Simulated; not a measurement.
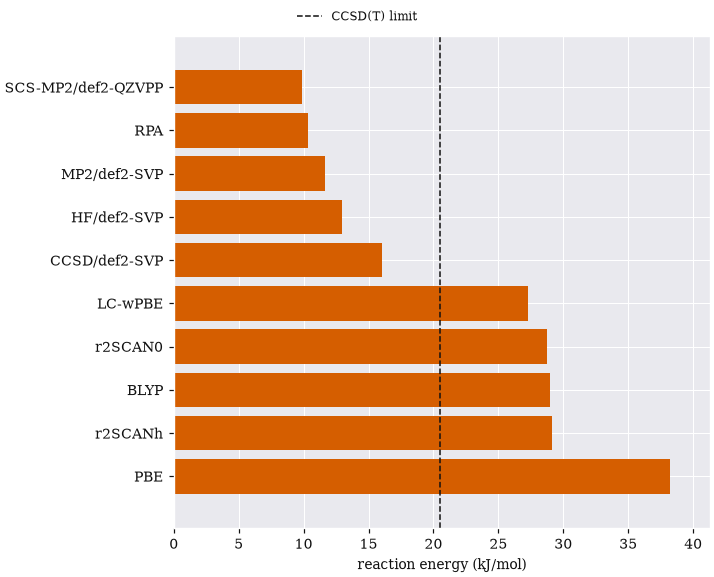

Electronic reaction energy of CH₈GeSSi (CS[SiH2][GeH3]) + CH₆BN (BNC) → CH₈BGeN (B[N](C)[GeH3]) + CH₆SSi (CS[SiH3]) (SMILES in brackets) at several levels (functionals in def2-TZVPP unless a basis is named), isolated molecules at PBE0-D4 triple-zeta geometries, minima by their frequencies, no zero-point or thermal terms. The line is frozen-core CCSD(T) at the basis limit (MP2 extrapolated from triple and quadruple zeta, plus CCSD(T) less MP2 in a smaller set). RPA holds a correlation term that converges slowly with the basis, so part of the distance to the limit is basis error. The distance of SCS-MP2/def2-QZVPP, MP2/def2-SVP, HF/def2-SVP and CCSD/def2-SVP to the limit includes basis error. The limit lies 5.0 kJ/mol from CCSD(T)/def2-TZVPP, so the line itself is uncertain by a part of that.

Question: Which level comes closest to the line (CCSD(T) limit), and which misses most?

Answer: Closest CCSD/def2-SVP (16.0 kJ/mol), against 20.5 kJ/mol; farthest PBE (38.2 kJ/mol).

Question: What range do the values span, the line included?

Answer: From 9.9 kJ/mol (SCS-MP2/def2-QZVPP) to 38.2 kJ/mol (PBE).

Caveats: no scalar relativity up to krypton; outer-core shells are correlated without core-valence functions, which makes the correlated values less sure; one conformer of each flexible molecule.
